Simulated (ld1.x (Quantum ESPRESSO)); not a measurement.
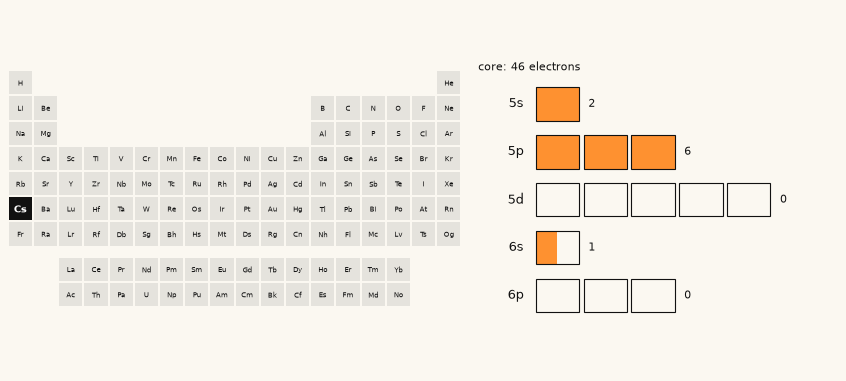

Figure 1. Left, the place of caesium in the periodic table; right, the valence shells of the reference configuration: a box for each of the 2l + 1 orbitals, shaded by the share of the shell that is filled, with the electron count at the right. The shells are those of the unaltered input.

**Cs: pseudopotential generation**

System: caesium (Cs, Z = 55), core [Kr] 4d10, reference valence 5s2 5p6 5d0 6s1 6p0, valence charge 9. (This line and the method describe the unaltered input from which the odd one was made.)
Method: TM semilocal potential, PBEsol, scalar-relativistic, made with ld1.x (Quantum ESPRESSO) 7.5.

What the run reported:

| quantity | value |
| --- | --- |
| outcome | refused by the program |
| hardware | 1 CPU thread, shared host |

Diagnosis:

The input is odd on purpose: occupation of 5S in the list raised by one against config. The generator stopped with the message “read_psconfig: occupations (l) wrong”.

Input file:
```
 &input
   title='Cs', zed=55., rel=1, dft='PBESOL', iswitch=3,
   config='[Xe] 5d0 6s1 6p0',
   nld=3, rlderiv=4.55, eminld=-4.0, emaxld=5.0, deld=0.02
 /
 &inputp
   pseudotype=1, tm=.true., lloc=1,
   nlcc=.true., new_core_ps=.true., rcore=1.65,
   file_pseudopw='Cs.pp', file_wfcaegen='ae.wfc', file_wfcncgen='nc.wfc'
 /
3
5S  1  0   3.00   0.00  3.00  3.00  0.0
5D  3  2   0.00   0.00  4.20  4.20  0.0
5P  2  1   6.00   0.00  1.95  1.95  0.0
 &test
   configts(1)='5s2 5p6 5d0 6s1 6p0'
 /
```

Run as:
```bash
ld1.x < Cs.in > Cs.out
```

The program's output:
```
     Program LD1 v.7.5

 %%%%%%%%%%%%%%%%%%%%%%%%%%%%%%%%%%%%%%%%%%%%%%%%%%%%%%%%%%%%%%%%%%%%%%%%%%%%%%
     Error in routine read_psconfig (1):
     occupations (l) wrong
 %%%%%%%%%%%%%%%%%%%%%%%%%%%%%%%%%%%%%%%%%%%%%%%%%%%%%%%%%%%%%%%%%%%%%%%%%%%%%%

     stopping ...
```

Timing: the run behind this lasted 0.02 s of wall time on one thread (processor not recorded).
